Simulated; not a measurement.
AlPH$_{6}$O: geometry relaxation (part 1 of 2)

The run: geometry relaxation of AlPH$_{6}$O. Method and program: RKS PBE0-D4/def2-mTZVP.

The input holds or restrains some coordinates. It belongs to a series of runs on one base structure; here: pulled along the bonds that form and break, towards end B. Figures and captions count atoms from 1; the log counts them from 0 in places.

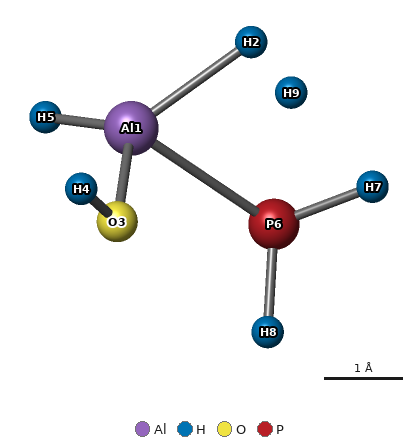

The starting structure (ball-and-stick view, seen at a tilt; atoms are numbered from 1 in the order of the input). Sticks mark near contacts. Bond lengths as drawn: Al–H 1.56 to 1.91 Å, Al–O 1.78 Å, Al–P 2.58 Å, H–O 1.01 Å and H–P 1.42 Å.

The input:
```yaml
crystal:
  periodic: [false, false, false]
  atoms:
    - { symbol: Al, position_ang: [0.0, 0.0, 0.0] }
    - { symbol: H, position_ang: [0.0, 0.0, 1.91] }
    - { symbol: O, position_ang: [1.5415, 0.0, -0.89] }
    - { symbol: H, position_ang: [1.8414, -0.9519, -1.0449] }
    - { symbol: H, position_ang: [-1.351, 0.0, -0.78] }
    - { symbol: P, position_ang: [0.1156, 2.4456, 0.8135] }
    - { symbol: H, position_ang: [0.6761, 2.4854, 2.1176] }
    - { symbol: H, position_ang: [0.927, 3.2022, -0.0729] }
    - { symbol: H, position_ang: [0.0462, 0.9762, 1.965] }
basis:
  gaussian: { orbitals: def2-mTZVP }
hamiltonian:
  xc: pbe0
  dispersion: d4
relax:
  f_tol: 0.15
  max_steps: 25
  restrain:
    - { distance: [0, 5], at: 2.28, k: 30.0 }
    - { distance: [8, 1], at: 0.66, k: 30.0 }
    - { distance: [0, 1], at: 2.76, k: 30.0 }
    - { distance: [8, 5], at: 2.62, k: 30.0 }
output:
  orbitals: {}
```

Run on 2 threads of Intel Xeon @ 2.50GHz (Skylake/Cascade Lake), 32 GiB of memory available, shared host.

Command:
```bash
dft run input.yaml --threads 2 --pin off --max-ram 3072MiB --backend cpu --events-out ev --progress --plain --runs-dir out
```

The program's output:
```
The last accepted step is kept in [file] (removed where the run ends without a failure and the disk answers)
Engine: dft, x86_64-unknown-linux-gnu
Functional definition: PBE0
  parameter a = 0.25
  parameter kappa = 0.804
  parameter beta = 0.06672455060314922
  exchange = (1 - a)*pbe_x(kappa = kappa, mu = beta*pi^2/3) + a*exact_x
  correlation = pbe_c(beta = beta)
861 factors; integrals over basis functions are off by at most 8.0e-4 eV
mean field evaluation 1: about -18013.5192 eV, gradient 5.8e1 eV
mean field evaluation 2: about -17969.6606 eV, gradient 1.4e2 eV
mean field evaluation 4: about -18019.7577 eV, gradient 7.4e0 eV
mean field evaluation 8: about -18019.9620 eV, gradient 1.0e-1 eV
mean field evaluation 16: about -18019.9621 eV, gradient 8.2e-5 eV
mean field -18019.96211338 eV, -662.2213932977 hartree, gradient 8.2e-5 eV, S^2 0.000000; 0 other end points of the search recorded, 0 dependent functions left out
the calculation of the forces begins
reference -18019.96214714 eV, -662.2213945385 hartree; 21, 21 occupied and 65, 65 virtual orbitals, 861 factors
relax step   1: F+E_penalty+E_count = -18020.10375197 eV  Δ(F+E_penalty+E_count) = +0.000e0 eV  max|allowed force component| = 3.529e0 eV/Å  E_restraint = 22.19151652 eV  max|allowed force component, restraints' pulls added| = 3.022e1 eV/Å  Δτ_max = 0.0000 Å  (28 SCF iters, accepted)
  distance Al 0 - P 5 = 2.5799 Å
  distance H 8 - H 1 = 0.9788 Å
  distance Al 0 - H 1 = 1.9100 Å
  distance H 8 - P 5 = 1.8681 Å
these checks for a lower state are left out or cut short: starts, cluster_reference, orbital_swaps, neighbouring_geometries, increment
861 factors; integrals over basis functions are off by at most 1.2e-3 eV
mean field -18021.10392756 eV, -662.2633541950 hartree, gradient 2.0e-5 eV, S^2 0.000000; 0 other end points of the search recorded, 0 dependent functions left out
[... from here on the field's lines of each further geometry are left out, up to the last ...]
relax step   2: F+E_penalty+E_count = -18021.24004039 eV  Δ(F+E_penalty+E_count) = -1.136e0 eV  max|allowed force component| = 3.785e0 eV/Å  E_restraint = 8.58729024 eV  max|allowed force component, restraints' pulls added| = 1.612e1 eV/Å  Δτ_max = 0.1948 Å  (36 SCF iters, accepted)
relax step   3: F+E_penalty+E_count = -18021.85791264 eV  Δ(F+E_penalty+E_count) = -6.179e-1 eV  max|allowed force component| = 3.207e0 eV/Å  E_restraint = 2.04456534 eV  max|allowed force component, restraints' pulls added| = 8.060e0 eV/Å  Δτ_max = 0.1948 Å  (29 SCF iters, accepted)
relax step   4: F+E_penalty+E_count = -18022.47608097 eV  Δ(F+E_penalty+E_count) = -6.182e-1 eV  max|allowed force component| = 3.301e0 eV/Å  E_restraint = 0.08422055 eV  max|allowed force component, restraints' pulls added| = 3.041e0 eV/Å  Δτ_max = 0.1944 Å  (27 SCF iters, accepted)
relax step   5: F+E_penalty+E_count = -18022.88598375 eV  Δ(F+E_penalty+E_count) = -4.099e-1 eV  max|allowed force component| = 1.532e0 eV/Å  E_restraint = 0.07047994 eV  max|allowed force component, restraints' pulls added| = 1.058e0 eV/Å  Δτ_max = 0.1947 Å  (27 SCF iters, accepted)
relax step   6: F+E_penalty+E_count = -18022.93968098 eV  Δ(F+E_penalty+E_count) = -5.370e-2 eV  max|allowed force component| = 1.253e0 eV/Å  E_restraint = 0.04957331 eV  max|allowed force component, restraints' pulls added| = 3.309e-1 eV/Å  Δτ_max = 0.1998 Å  (28 SCF iters, accepted)
relax step   7: F+E_penalty+E_count = -18022.97534981 eV  Δ(F+E_penalty+E_count) = -3.567e-2 eV  max|allowed force component| = 1.406e0 eV/Å  E_restraint = 0.04550446 eV  max|allowed force component, restraints' pulls added| = 2.179e-1 eV/Å  Δτ_max = 0.1998 Å  (26 SCF iters, accepted)
relax step   8: F+E_penalty+E_count = -18022.99783464 eV  Δ(F+E_penalty+E_count) = -2.248e-2 eV  max|allowed force component| = 1.479e0 eV/Å  E_restraint = 0.04334245 eV  max|allowed force component, restraints' pulls added| = 1.489e-1 eV/Å  Δτ_max = 0.1999 Å  (29 SCF iters, accepted)
relax step   9: F+E_penalty+E_count = -18023.03098659 eV  Δ(F+E_penalty+E_count) = -3.315e-2 eV  max|allowed force component| = 6.714e-1 eV/Å  E_restraint = 0.10867478 eV  max|allowed force component, restraints' pulls added| = 2.156e0 eV/Å  Δτ_max = 0.1974 Å  (28 SCF iters, rejected (line search))
relax step  10: F+E_penalty+E_count = -18023.01990011 eV  Δ(F+E_penalty+E_count) = -2.207e-2 eV  max|allowed force component| = 1.146e0 eV/Å  E_restraint = 0.05733741 eV  max|allowed force component, restraints' pulls added| = 6.980e-1 eV/Å  Δτ_max = 0.0958 Å  (29 SCF iters, accepted)
relax step  11: F+E_penalty+E_count = -18023.01768305 eV  Δ(F+E_penalty+E_count) = +2.217e-3 eV  max|allowed force component| = 1.446e0 eV/Å  E_restraint = 0.04591333 eV  max|allowed force component, restraints' pulls added| = 2.929e-1 eV/Å  Δτ_max = 0.0968 Å  (28 SCF iters, accepted)
relax step  12: F+E_penalty+E_count = -18023.02843686 eV  Δ(F+E_penalty+E_count) = -1.075e-2 eV  max|allowed force component| = 1.307e0 eV/Å  E_restraint = 0.05309160 eV  max|allowed force component, restraints' pulls added| = 3.772e-1 eV/Å  Δτ_max = 0.1480 Å  (27 SCF iters, accepted)
relax step  13: F+E_penalty+E_count = -18023.04283975 eV  Δ(F+E_penalty+E_count) = -1.440e-2 eV  max|allowed force component| = 1.152e0 eV/Å  E_restraint = 0.05834139 eV  max|allowed force component, restraints' pulls added| = 6.410e-1 eV/Å  Δτ_max = 0.1182 Å  (29 SCF iters, accepted)
relax step  14: F+E_penalty+E_count = -18023.04103250 eV  Δ(F+E_penalty+E_count) = +1.807e-3 eV  max|allowed force component| = 1.455e0 eV/Å  E_restraint = 0.04568859 eV  max|allowed force component, restraints' pulls added| = 2.816e-1 eV/Å  Δτ_max = 0.0619 Å  (28 SCF iters, accepted)
relax step  15: F+E_penalty+E_count = -18023.04512483 eV  Δ(F+E_penalty+E_count) = -4.092e-3 eV  max|allowed force component| = 1.528e0 eV/Å  E_restraint = 0.04332605 eV  max|allowed force component, restraints' pulls added| = 1.774e-1 eV/Å  Δτ_max = 0.1998 Å  (29 SCF iters, accepted)
relax step  16: F+E_penalty+E_count = -18023.05471989 eV  Δ(F+E_penalty+E_count) = -9.595e-3 eV  max|allowed force component| = 1.451e0 eV/Å  E_restraint = 0.04548638 eV  max|allowed force component, restraints' pulls added| = 1.808e-1 eV/Å  Δτ_max = 0.0977 Å  (29 SCF iters, accepted)
relax step  17: F+E_penalty+E_count = -18023.06929694 eV  Δ(F+E_penalty+E_count) = -1.458e-2 eV  max|allowed force component| = 1.077e0 eV/Å  E_restraint = 0.06149556 eV  max|allowed force component, restraints' pulls added| = 8.058e-1 eV/Å  Δτ_max = 0.0710 Å  (30 SCF iters, rejected (line search))
relax step  18: F+E_penalty+E_count = -18023.05983733 eV  Δ(F+E_penalty+E_count) = -5.117e-3 eV  max|allowed force component| = 1.413e0 eV/Å  E_restraint = 0.04690427 eV  max|allowed force component, restraints' pulls added| = 2.225e-1 eV/Å  Δτ_max = 0.0346 Å  (30 SCF iters, accepted)
relax step  19: F+E_penalty+E_count = -18023.06028390 eV  Δ(F+E_penalty+E_count) = -4.466e-4 eV  max|allowed force component| = 1.507e0 eV/Å  E_restraint = 0.04379479 eV  max|allowed force component, restraints' pulls added| = 7.732e-2 eV/Å  Δτ_max = 0.0998 Å  (29 SCF iters, accepted)
relax step  20: F+E_penalty+E_count = -18023.06362606 eV  Δ(F+E_penalty+E_count) = -3.342e-3 eV  max|allowed force component| = 1.395e0 eV/Å  E_restraint = 0.04947147 eV  max|allowed force component, restraints' pulls added| = 3.023e-1 eV/Å  Δτ_max = 0.1464 Å  (28 SCF iters, rejected (line search))
relax step  21: F+E_penalty+E_count = -18023.06626653 eV  Δ(F+E_penalty+E_count) = -5.983e-3 eV  max|allowed force component| = 1.387e0 eV/Å  E_restraint = 0.04863402 eV  max|allowed force component, restraints' pulls added| = 2.711e-1 eV/Å  Δτ_max = 0.0717 Å  (28 SCF iters, accepted)
relax step  22: F+E_penalty+E_count = -18023.05941384 eV  Δ(F+E_penalty+E_count) = +6.853e-3 eV  max|allowed force component| = 1.623e0 eV/Å  E_restraint = 0.04105036 eV  max|allowed force component, restraints' pulls added| = 1.730e-1 eV/Å  Δτ_max = 0.0598 Å  (29 SCF iters, accepted)
relax step  23: F+E_penalty+E_count = -18023.06083088 eV  Δ(F+E_penalty+E_count) = -1.417e-3 eV  max|allowed force component| = 1.550e0 eV/Å  E_restraint = 0.04288349 eV  max|allowed force component, restraints' pulls added| = 2.236e-1 eV/Å  Δτ_max = 0.0883 Å  (28 SCF iters, rejected (line search))
the calculation of the forces begins
reference -18022.93096972 eV, -662.3304967559 hartree; 21, 21 occupied and 65, 65 virtual orbitals, 861 factors
relax step  24: F+E_penalty+E_count = -18023.06404265 eV  Δ(F+E_penalty+E_count) = -4.629e-3 eV  max|allowed force component| = 1.508e0 eV/Å  E_restraint = 0.04423985 eV  max|allowed force component, restraints' pulls added| = 8.710e-2 eV/Å  Δτ_max = 0.0431 Å  (29 SCF iters, accepted)
  distance Al 0 - P 5 = 2.2919 Å
  distance H 8 - H 1 = 0.7124 Å
  distance Al 0 - H 1 = 2.7600 Å
  distance H 8 - P 5 = 2.6278 Å
861 factors; integrals over basis functions are off by at most 1.8e-3 eV
mean field evaluation 192: about -18022.9309 eV, gradient 7.5e-3 eV
```

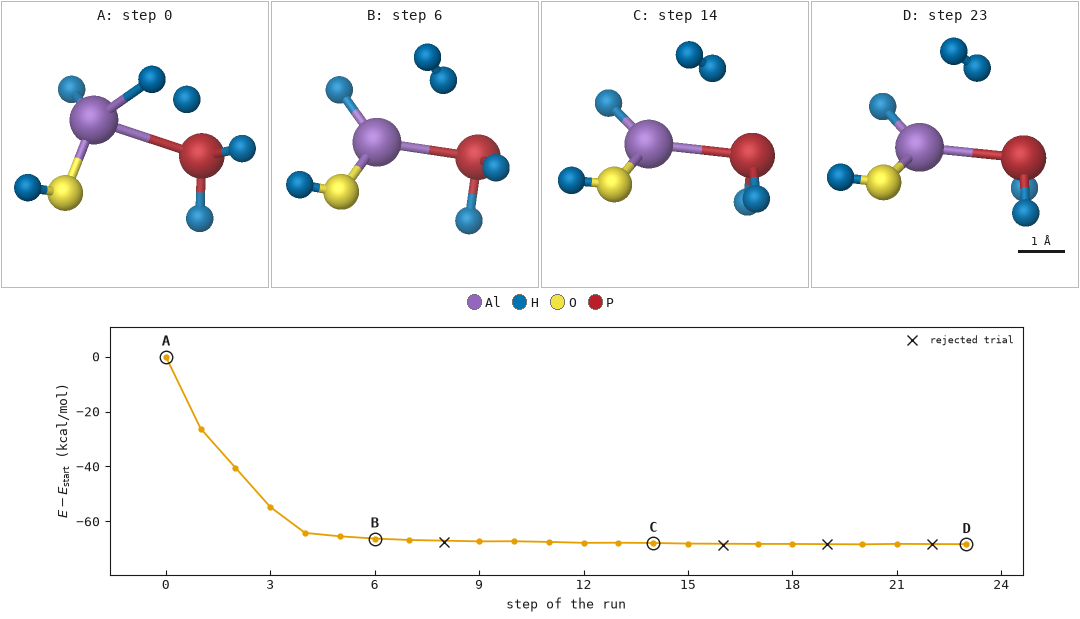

Frames of the restrained relaxation (ball-and-stick view, seen at a tilt) above the curves, on which the letters mark them (the first geometry is step 0 here and step 1 in the log).

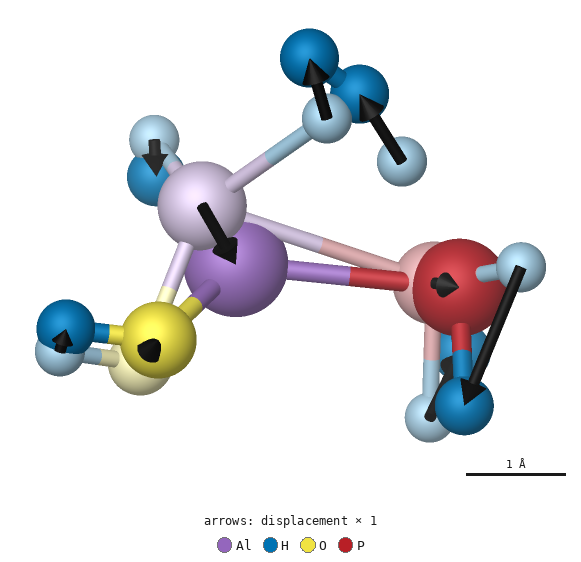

Start (faint) and end (solid) with the displacements as black arrows, at true length (ball-and-stick view, seen at a tilt). The two geometries are laid on each other by the best rigid fit. The atom that moves furthest after the best rigid fit is H7 (1.53 Å). By element the largest moves are H 1.53 Å, Al 0.77 Å, O 0.57 Å, P 0.34 Å. Distances before and after: Al1–H2 1.910 → 2.760 Å, Al1–P6 2.580 → 2.292 Å, H2–H9 0.979 → 0.712 Å, Al1–O3 1.780 → 1.704 Å. New bonds form: H2–H9 (0.98 → 0.71 Å). Among the angles that change: H5–Al1–P6 101.3° → 121.9°, O3–Al1–P6 96.8° → 117.1°, H7–P6–H8 109.4° → 94.9°. Over 23 geometry steps the energy falls by 68.3 kcal/mol. Largest force component: 3.5 eV/Å at the start, 1.5 eV/Å at the end. The line search rejected the trial steps at points 8, 16, 19, 22 (counted from 0) and went back. (Atoms are counted from 1 in the order of the input.)

```
mean field -18022.93093569 eV, -662.3304955051 hartree, gradient 1.2e-5 eV, S^2 0.000000; 1 other end points of the search recorded, 0 dependent functions left out
the calculation of the forces begins
reference -18022.93096972 eV, -662.3304967559 hartree; 21, 21 occupied and 65, 65 virtual orbitals, 861 factors
Total energy: -18023.06407669 eV, -662.3353883467 hartree
Atom 0 at     0.234335     0.667646    -0.242078 Å, force    -0.000200    -0.283717    -0.206396 eV/Å
Atom 1 at    -0.380661    -0.423144     2.217527 Å, force    -0.132123    -1.507679     0.108838 eV/Å
Atom 2 at     1.668446    -0.248483    -0.331594 Å, force    -0.017787     0.043097     0.023252 eV/Å
Atom 3 at     1.701481    -1.094086    -0.783149 Å, force     0.011063    -0.038385    -0.016991 eV/Å
Atom 4 at    -1.093671     0.172591    -0.954774 Å, force    -0.015577    -0.011095    -0.008885 eV/Å
Atom 5 at     0.289908     2.573538     1.029714 Å, force     0.113419     0.532203     0.072529 eV/Å
Atom 6 at     1.701927     2.746467     0.946494 Å, force    -0.028201     0.010376     0.002121 eV/Å
Atom 7 at    -0.006622     3.478127    -0.032430 Å, force     0.004221    -0.017417     0.013382 eV/Å
Atom 8 at    -0.318343     0.284844     2.168590 Å, force     0.065184     1.272618     0.012150 eV/Å
Dipole moment:    -0.016436    -0.210027    -0.261592 e Å
```

Trajectory as extended XYZ (Å, eV, eV/Å), 24 frames, from step=1 to step=24:
```
9
Properties=species:S:1:pos:R:3:forces:R:3 step=1 energy=-18020.10375
Al    0.0000    0.0000    0.0000    1.6790   3.5288  -0.2437
H     0.0000    0.0000    1.9100   -0.2646   0.7593   0.7093
O     1.5415    0.0000   -0.8900   -0.6219  -3.0297   0.8863
H     1.8414   -0.9519   -1.0449   -0.2143   1.8888  -0.0202
H    -1.3510    0.0000   -0.7800   -0.3539  -0.6755   0.3349
P     0.1156    2.4456    0.8135   -1.9526   0.3990  -1.0685
H     0.6761    2.4854    2.1176    0.7107   0.3046  -0.0162
H     0.9270    3.2022   -0.0729    0.6416  -0.2375   0.5015
H     0.0462    0.9762    1.9650    0.3761  -2.9378  -1.0832
9
Properties=species:S:1:pos:R:3:forces:R:3 step=2 energy=-18021.24004
Al    0.0058    0.1158   -0.1307    1.8103   3.7850  -0.0402
H    -0.0022    0.0271    2.0981   -0.2163  -0.2174   0.4761
O     1.5577   -0.0155   -0.8957   -0.3979  -2.2105   0.5395
H     1.8404   -0.9473   -1.0457    0.0785   0.9707  -0.2363
H    -1.3625   -0.0065   -0.7841   -0.8885  -0.9472  -0.0136
P     0.0957    2.4855    0.7163   -1.6261  -0.8387   0.8523
H     0.6734    2.4884    2.0923    0.1614   0.0926  -1.4267
H     0.9447    3.2099   -0.0804    1.1026   0.4560  -0.2456
H     0.0438    0.8000    2.0481   -0.0239  -1.0906   0.0944
9
Properties=species:S:1:pos:R:3:forces:R:3 step=3 energy=-18021.85791
Al    0.0261    0.2665   -0.2524    0.9750   2.5760   0.1399
H    -0.0052    0.0049    2.2409   -0.3205  -3.2074   0.5899
O     1.5698   -0.0373   -0.8977   -0.0695  -1.0530   0.2444
H     1.8409   -0.9488   -1.0497    0.2164   0.0610  -0.3011
H    -1.3799   -0.0269   -0.7867   -0.6145  -0.8226  -0.0354
P     0.0721    2.5068    0.6333   -1.4567  -0.6777   2.1862
H     0.6709    2.4877    2.0522   -0.2603   0.0582  -2.0552
H     0.9660    3.2225   -0.0905    1.3871   0.6034  -0.5885
H     0.0360    0.6821    2.1689    0.1430   2.4619  -0.1801
9
Properties=species:S:1:pos:R:3:forces:R:3 step=4 energy=-18022.47608
Al    0.0641    0.4437   -0.3228   -0.0391   0.4450  -0.3914
H    -0.0193   -0.0683    2.3504   -0.3558  -3.3006   0.6043
O     1.5932   -0.0566   -0.8914   -0.2567  -0.2132   0.3088
H     1.8325   -0.9676   -1.0607    0.0576  -0.1564  -0.2172
H    -1.4019   -0.0686   -0.7801    0.5172  -0.2488   0.2297
P     0.0149    2.5632    0.6038   -0.6445   0.4147   1.6648
H     0.6613    2.4926    1.9613   -0.3114  -0.0150  -1.5615
H     1.0125    3.2210   -0.0965    0.7762   0.2299  -0.2653
H     0.0394    0.5981    2.2544    0.2566   2.8445  -0.3721
9
Properties=species:S:1:pos:R:3:forces:R:3 step=5 energy=-18022.88598
Al    0.0813    0.5962   -0.3220    0.3228  -0.4328  -0.1223
H    -0.0621   -0.1457    2.3650   -0.3035  -1.5316   0.5330
O     1.5891   -0.0693   -0.7626    0.1391  -0.7973  -0.2029
H     1.7213   -0.9803   -1.0964   -0.2301   0.9427   0.2946
H    -1.2518   -0.1427   -0.6808   -0.2098  -0.2244  -0.0487
P    -0.0745    2.6835    0.6142    0.2959   0.7682   0.6411
H     0.6827    2.4924    1.8457   -0.3044  -0.0354  -0.6486
H     1.0486    3.2094   -0.0804    0.0424   0.0859  -0.0731
H     0.0621    0.5140    2.1357    0.2475   1.2246  -0.3731
```

Time and hardware: the PBE0-D4/def2-mTZVP relaxation behind this (9 atoms in its input) took 50 s of wall time on 2 threads of Intel Xeon Platinum 8259CL (Skylake/Cascade Lake). The machine was shared with other jobs. The program was a development build.
